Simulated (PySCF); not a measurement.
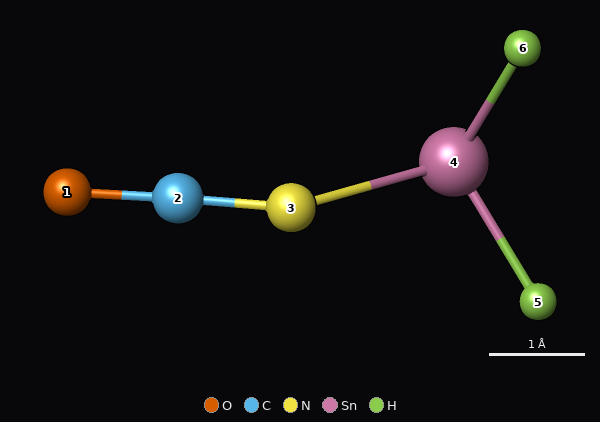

Figure 1. The structure (ball-and-stick view, seen at a tilt; atoms are numbered from 1 in the order of the input). Sticks mark near contacts.

# Property calculation, with input and output: CH2NOSn

The run: property calculation of CH2NOSn, multiplicity 2. Method and program: PBE0/def2-TZVP, UKS, core potentials def2-svp (PySCF 2.14.0).

The geometry comes from this level: PBE0-D4/def2-TZVP.

### Input file (run.py)
```python
from pyscf import gto, dft

mol = gto.Mole()
mol.atom = '''
O      2.967437    -4.024739     2.319450
C      2.020873    -2.270128     1.369485
N      1.150087    -0.410637     0.407614
Sn    -2.019172     0.994752    -1.227566
H     -0.896864     2.454943    -3.906253
H     -3.142804     3.135056     0.949776
'''
mol.ecp = {'Sn': 'def2-svp'}
mol.max_memory = 1860
mol.verbose = 3
mol.unit = 'bohr'
mol.spin = 1
mol.basis = 'def2-tzvp'
mol.build()

mf = dft.UKS(mol, xc='pbe0')
mf.conv_tol = 0.001
mf.grids.level = 4
mf.kernel()

e_final = mf.e_tot
print('E = %.10f Eh' % e_final)
mf.analyze()
quad = mf.quad_moment()
```

Hardware: 1 thread of Arm Neoverse V1, 24 GiB of memory available, shared host.

Run as:
```bash
OMP_NUM_THREADS=1 python run.py
```

### Log
```
WARN: HOMO -0.593424180020495 >= LUMO -0.593424180020493

converged SCF energy = -383.450667311009  <S^2> = 0.75220787  2S+1 = 2.0022066
E = -383.4506673110 Eh
**** MO energy ****
                             alpha | beta                alpha | beta
MO #1   energy= -19.2472930470856  | -19.2461077617729  occ= 1 | 1
MO #2   energy= -14.3971762564801  | -14.3956588241076  occ= 1 | 1
MO #3   energy= -10.339236036413   | -10.3392514885586  occ= 1 | 1
MO #4   energy= -5.17197750093862  | -5.16979167783191  occ= 1 | 1
MO #5   energy= -3.50698508458883  | -3.50368469465976  occ= 1 | 1
MO #6   energy= -3.50386634171185  | -3.50181560738699  occ= 1 | 1
MO #7   energy= -3.50073548580307  | -3.50018224196929  occ= 1 | 1
MO #8   energy= -1.12838279951159  | -1.12655300304754  occ= 1 | 1
MO #9   energy= -1.07702587456559  | -1.07398754946415  occ= 1 | 1
MO #10  energy= -1.07014356581307  | -1.06608048804586  occ= 1 | 1
MO #11  energy= -1.06956958687611  | -1.06514822698328  occ= 1 | 1
MO #12  energy= -1.06571050993935  | -1.062962782083    occ= 1 | 1
MO #13  energy= -1.06556304823463  | -1.0621039184735   occ= 1 | 1
MO #14  energy= -0.944180723576849 | -0.939826593152478 occ= 1 | 1
MO #15  energy= -0.590375241930946 | -0.579317545314225 occ= 1 | 1
MO #16  energy= -0.520654076408057 | -0.517526212508603 occ= 1 | 1
MO #17  energy= -0.474422721591026 | -0.471652660961467 occ= 1 | 1
MO #18  energy= -0.472178792211402 | -0.468414680516816 occ= 1 | 1
MO #19  energy= -0.443125432557078 | -0.430411826522889 occ= 1 | 1
MO #20  energy= -0.371147392525518 | -0.357437097585095 occ= 1 | 1
MO #21  energy= -0.333613201151984 | -0.319681860906383 occ= 1 | 1
MO #22  energy= -0.30676558398056  | -0.302518912281825 occ= 1 | 1
MO #23  energy= -0.244248902905213 | -0.137148458927129 occ= 1 | 0
MO #24  energy= -0.0285812423153224 | -0.0158376144413168 occ= 0 | 0
MO #25  energy= 0.0114317164745655 | 0.0227596907889138 occ= 0 | 0
MO #26  energy= 0.0195626895821045 | 0.0390110050389881 occ= 0 | 0
MO #27  energy= 0.0496885554001619 | 0.0542487123809774 occ= 0 | 0
MO #28  energy= 0.0664561703811753 | 0.0696549525398182 occ= 0 | 0
MO #29  energy= 0.0839912748096515 | 0.0928087258589483 occ= 0 | 0
MO #30  energy= 0.0957805825522262 | 0.106756933906246  occ= 0 | 0
MO #31  energy= 0.0984905045825319 | 0.109654624431405  occ= 0 | 0
MO #32  energy= 0.114589640613907  | 0.130202077913708  occ= 0 | 0
MO #33  energy= 0.1666293135956    | 0.178783554259442  occ= 0 | 0
MO #34  energy= 0.177164036532752  | 0.184877962397265  occ= 0 | 0
MO #35  energy= 0.185254797084023  | 0.204177716581264  occ= 0 | 0
MO #36  energy= 0.204918296728394  | 0.216960680629104  occ= 0 | 0
MO #37  energy= 0.233126791340819  | 0.242526904554992  occ= 0 | 0
MO #38  energy= 0.263239662510355  | 0.26656325128134   occ= 0 | 0
MO #39  energy= 0.297009809424369  | 0.307412782005529  occ= 0 | 0
MO #40  energy= 0.307170152860337  | 0.314600131619369  occ= 0 | 0
MO #41  energy= 0.331370099958061  | 0.341054339107899  occ= 0 | 0
MO #42  energy= 0.365340886641732  | 0.375675541374726  occ= 0 | 0
MO #43  energy= 0.389553748449251  | 0.398339875985229  occ= 0 | 0
MO #44  energy= 0.394644287082932  | 0.399833963933473  occ= 0 | 0
MO #45  energy= 0.456078327768555  | 0.460639470301887  occ= 0 | 0
MO #46  energy= 0.468861478734045  | 0.473552546226501  occ= 0 | 0
MO #47  energy= 0.500499582062204  | 0.503728366198281  occ= 0 | 0
MO #48  energy= 0.563713221262722  | 0.568379298673089  occ= 0 | 0
MO #49  energy= 0.581073714591125  | 0.586537169701056  occ= 0 | 0
MO #50  energy= 0.599200847992664  | 0.602606308735545  occ= 0 | 0
MO #51  energy= 0.605734463128029  | 0.609036387410452  occ= 0 | 0
MO #52  energy= 0.640100061779775  | 0.643344611833641  occ= 0 | 0
MO #53  energy= 0.655640185934821  | 0.678400772562388  occ= 0 | 0
MO #54  energy= 0.68051911317615   | 0.693181316491125  occ= 0 | 0
MO #55  energy= 0.683330563189583  | 0.695046629019607  occ= 0 | 0
MO #56  energy= 0.696450327062067  | 0.70666169209785   occ= 0 | 0
MO #57  energy= 0.70384820237276   | 0.721708345099974  occ= 0 | 0
MO #58  energy= 0.737294589521557  | 0.74986162692133   occ= 0 | 0
MO #59  energy= 0.779459089513399  | 0.787204561255788  occ= 0 | 0
MO #60  energy= 0.851764335434714  | 0.853712532620476  occ= 0 | 0
MO #61  energy= 0.862128580857895  | 0.872915857845687  occ= 0 | 0
MO #62  energy= 0.885921360489569  | 0.90037062646751   occ= 0 | 0
MO #63  energy= 0.932156090414164  | 0.949326957944301  occ= 0 | 0
MO #64  energy= 0.980247555734584  | 0.990497045140697  occ= 0 | 0
MO #65  energy= 0.989672269573449  | 1.00293815416759   occ= 0 | 0
MO #66  energy= 1.02386958712833   | 1.03026882468537   occ= 0 | 0
MO #67  energy= 1.04674966842081   | 1.05174888851796   occ= 0 | 0
MO #68  energy= 1.07328450369177   | 1.08122054155361   occ= 0 | 0
MO #69  energy= 1.09185743460671   | 1.10895098521925   occ= 0 | 0
MO #70  energy= 1.11865551382614   | 1.13221833033956   occ= 0 | 0
MO #71  energy= 1.14837374524489   | 1.16576492600182   occ= 0 | 0
MO #72  energy= 1.21978208453957   | 1.22875750548444   occ= 0 | 0
MO #73  energy= 1.29385227612781   | 1.29804223960178   occ= 0 | 0
MO #74  energy= 1.29574389009287   | 1.29985962980052   occ= 0 | 0
MO #75  energy= 1.38457445621126   | 1.38500953824786   occ= 0 | 0
MO #76  energy= 1.43764469141069   | 1.43808074196544   occ= 0 | 0
MO #77  energy= 1.47871731325747   | 1.48115994496474   occ= 0 | 0
MO #78  energy= 1.5034964850215    | 1.506196939004     occ= 0 | 0
MO #79  energy= 1.59412119042162   | 1.59636083473375   occ= 0 | 0
MO #80  energy= 1.6046832795861    | 1.60730885193475   occ= 0 | 0
MO #81  energy= 1.62187753480708   | 1.63536489085019   occ= 0 | 0
MO #82  energy= 1.68714667039425   | 1.69541921480405   occ= 0 | 0
MO #83  energy= 1.70036831962467   | 1.71296026370431   occ= 0 | 0
MO #84  energy= 1.71020235491388   | 1.72271828646988   occ= 0 | 0
MO #85  energy= 1.72514603526356   | 1.72996151485352   occ= 0 | 0
MO #86  energy= 1.74541145229761   | 1.7529662241776    occ= 0 | 0
MO #87  energy= 1.84482257883722   | 1.84917864378013   occ= 0 | 0
MO #88  energy= 2.01067713090346   | 2.01185665208556   occ= 0 | 0
MO #89  energy= 2.01420202426885   | 2.01652671078427   occ= 0 | 0
MO #90  energy= 2.06041004823757   | 2.06892320550923   occ= 0 | 0
MO #91  energy= 2.14793449028685   | 2.15543084536991   occ= 0 | 0
MO #92  energy= 2.17778143182603   | 2.18941966982394   occ= 0 | 0
MO #93  energy= 2.23574854917612   | 2.2460950415973    occ= 0 | 0
MO #94  energy= 2.28848000088473   | 2.29426282220064   occ= 0 | 0
MO #95  energy= 2.30668497434887   | 2.31564686775994   occ= 0 | 0
MO #96  energy= 2.34290061478992   | 2.34948387005316   occ= 0 | 0
MO #97  energy= 2.34874701912376   | 2.35412806276558   occ= 0 | 0
MO #98  energy= 2.38084097461318   | 2.38989066017944   occ= 0 | 0
MO #99  energy= 2.39999132868453   | 2.40484999015919   occ= 0 | 0
MO #100 energy= 2.45498200484484   | 2.4644642131734    occ= 0 | 0
MO #101 energy= 2.46275587418039   | 2.46599371956617   occ= 0 | 0
MO #102 energy= 2.52307012354419   | 2.52617634454635   occ= 0 | 0
MO #103 energy= 2.6232205554922    | 2.62377649890779   occ= 0 | 0
MO #104 energy= 2.62385574241342   | 2.62426089217315   occ= 0 | 0
MO #105 energy= 2.64745070708411   | 2.6547102889789    occ= 0 | 0
MO #106 energy= 2.71771044767884   | 2.72560193449216   occ= 0 | 0
MO #107 energy= 2.74881739195569   | 2.75866551753179   occ= 0 | 0
MO #108 energy= 2.85822737131643   | 2.86234014122676   occ= 0 | 0
MO #109 energy= 2.8814616455205    | 2.8844927889651    occ= 0 | 0
MO #110 energy= 2.90486257886797   | 2.90637637884539   occ= 0 | 0
MO #111 energy= 2.91465574992751   | 2.91761888193802   occ= 0 | 0
MO #112 energy= 2.9250629046458    | 2.92515945037233   occ= 0 | 0
MO #113 energy= 2.93919597109627   | 2.93939222582271   occ= 0 | 0
MO #114 energy= 3.05348671490628   | 3.054895418913     occ= 0 | 0
MO #115 energy= 3.15164005989138   | 3.15243494868457   occ= 0 | 0
MO #116 energy= 3.21032873789582   | 3.21351384631317   occ= 0 | 0
MO #117 energy= 3.33413539638074   | 3.33526128580298   occ= 0 | 0
MO #118 energy= 3.53063774461293   | 3.53645540645049   occ= 0 | 0
MO #119 energy= 3.57209022670766   | 3.57548237538459   occ= 0 | 0
MO #120 energy= 3.6584781209339    | 3.65871902951344   occ= 0 | 0
MO #121 energy= 3.73509065509024   | 3.73730815506303   occ= 0 | 0
MO #122 energy= 3.95359693731978   | 3.95705565065853   occ= 0 | 0
MO #123 energy= 3.96169326153888   | 3.96527644481549   occ= 0 | 0
MO #124 energy= 4.36725425636526   | 4.36923059521508   occ= 0 | 0
MO #125 energy= 4.41606681335066   | 4.41857495508323   occ= 0 | 0
MO #126 energy= 4.44485895394109   | 4.44718034955965   occ= 0 | 0
MO #127 energy= 4.63320561878524   | 4.63839797505672   occ= 0 | 0
MO #128 energy= 4.65157951263364   | 4.65700647876246   occ= 0 | 0
MO #129 energy= 4.69538208530925   | 4.69677127350166   occ= 0 | 0
MO #130 energy= 5.03321513010301   | 5.03426789329438   occ= 0 | 0
MO #131 energy= 5.08811071134921   | 5.09127222537082   occ= 0 | 0
MO #132 energy= 5.14689806708503   | 5.14947832731331   occ= 0 | 0
MO #133 energy= 5.14691767572415   | 5.14950146704798   occ= 0 | 0
MO #134 energy= 5.41004772079287   | 5.41077415154169   occ= 0 | 0
MO #135 energy= 5.50287098662303   | 5.5066002461822    occ= 0 | 0
MO #136 energy= 5.53027564905571   | 5.53217216803043   occ= 0 | 0
MO #137 energy= 5.65426798782508   | 5.65600784734723   occ= 0 | 0
MO #138 energy= 5.65803845862725   | 5.65984281737489   occ= 0 | 0
MO #139 energy= 5.81876306782398   | 5.8201780084374    occ= 0 | 0
MO #140 energy= 6.31666021586059   | 6.32041966386988   occ= 0 | 0
MO #141 energy= 6.31818257209066   | 6.32194239228953   occ= 0 | 0
MO #142 energy= 6.57780492299478   | 6.57834477135161   occ= 0 | 0
MO #143 energy= 6.60364041413928   | 6.60618330474924   occ= 0 | 0
MO #144 energy= 6.86534127402603   | 6.86620922466306   occ= 0 | 0
MO #145 energy= 6.86777914411484   | 6.87054025568772   occ= 0 | 0
MO #146 energy= 7.13358537304483   | 7.13506723138045   occ= 0 | 0
MO #147 energy= 7.27343623254905   | 7.27434557883676   occ= 0 | 0
MO #148 energy= 23.8998973299887   | 23.9000114013766   occ= 0 | 0
MO #149 energy= 32.4190713292775   | 32.4205135956085   occ= 0 | 0
MO #150 energy= 36.3121596893818   | 36.3135581618295   occ= 0 | 0
MO #151 energy= 36.8345124666511   | 36.8393480268432   occ= 0 | 0
MO #152 energy= 36.9015770011111   | 36.9020187633338   occ= 0 | 0
MO #153 energy= 37.0886007656309   | 37.0900234987078   occ= 0 | 0
MO #154 energy= 44.2288995372299   | 44.2299555785512   occ= 0 | 0
MO #155 energy= 113.599024326603   | 113.599981059278   occ= 0 | 0

To work with the spin densities directly, `use mulliken_meta_spin()` only printing them here.

WARN: Weak orthogonality for localized orbitals 1.2256463603555933e-09

 ** Mulliken spin pop alpha/beta on meta-lowdin orthogonal AOs **
 ** Mulliken Spin Density (per atom)  **
spin density of  0 O =      0.03315
spin density of  1 C =      0.00495
spin density of  2 N =      0.07330
spin density of  3 Sn =      0.59406
spin density of  4 H =      0.14529
spin density of  5 H =      0.14925

WARN: Weak orthogonality for localized orbitals 1.2256463603555933e-09

 ** Mulliken pop alpha/beta on meta-lowdin orthogonal AOs **
 ** Mulliken atomic charges   ( Nelec_alpha | Nelec_beta ) **
charge of  0O =     -0.38676  (     4.20996      4.17681 )
charge of  1C =      0.46191  (     2.77152      2.76657 )
charge of  2N =     -1.03332  (     4.05331      3.98001 )
charge of  3Sn =      2.12320  (    10.23543      9.64137 )
charge of  4H =     -0.58834  (     0.86682      0.72153 )
charge of  5H =     -0.57668  (     0.86297      0.71372 )
Dipole moment(X, Y, Z, Debye): -2.62780,  1.55498, -1.54327
Traceless quadrupole moment (Debye*A):
```

### Summary

| quantity | value |
| --- | --- |
| outcome | converged |
| total energy | −383.450667 hartree |
| basis functions | 155 |
| ⟨S²⟩ | 0.752 |
| dipole moment | 3.42 D |
| wall time | 42 s |
| peak memory | 1.1 GiB |
